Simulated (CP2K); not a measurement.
# Core excitations of 2-cyanopyrrole at the C K edge

The C K edge of one free molecule of 2-cyanopyrrole (C₅H₄N₂), computed by linear-response time-dependent DFT in CP2K (PBE with 45 % exact exchange, aug-cc-pVDZ basis) at a relaxed geometry; the core level is corrected by the GW2X method. Each line is drawn as a Gaussian of 0.5 eV full width. Dashed lines mark the ionisation thresholds.

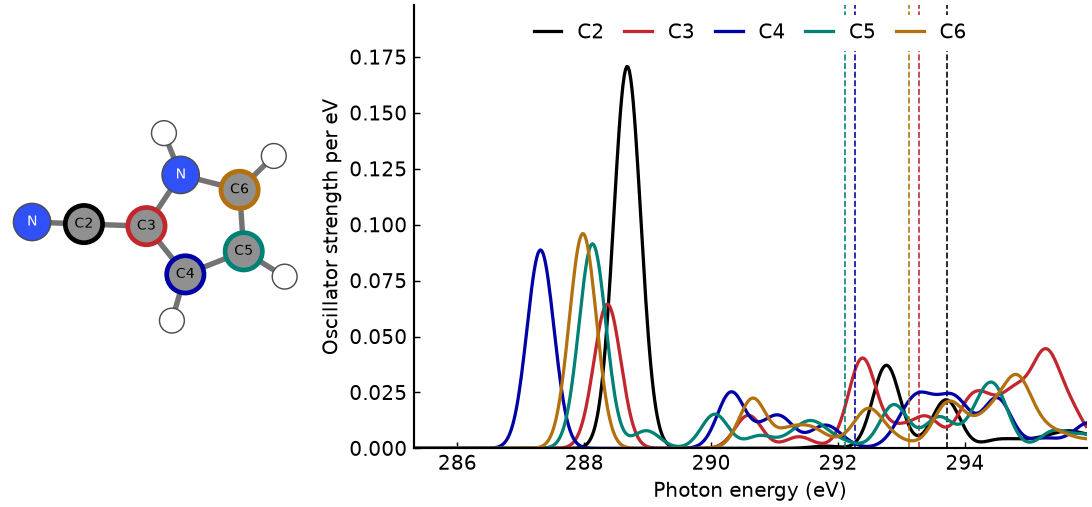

The first maxima lie at 287.3 eV for C4 (bonded to two C and H), 288.0 eV for C6 (bonded to C, N and H), 288.1 eV for C5 (bonded to two C and H), 288.4 eV for C3 (bonded to two C and N) and 288.7 eV for C2 (bonded to C and N). The level of C2 is the deepest: its ionisation energy, 293.7 eV, exceeds that of C5 by 1.6 eV. C 1s lines computed in this way lie anywhere from about right to 2.5 eV too high, depending on the molecule; vibrations are left out. Above the threshold the continuum is cut into single lines by the finite basis, so their positions mean little.

The run (CP2K, core-level spectrum, PBEh(45%), all-electron, C5H4N2, 11 atoms, basis aug-cc-pVDZ) took 50 s on 2 threads of Arm Neoverse V1, shared host.
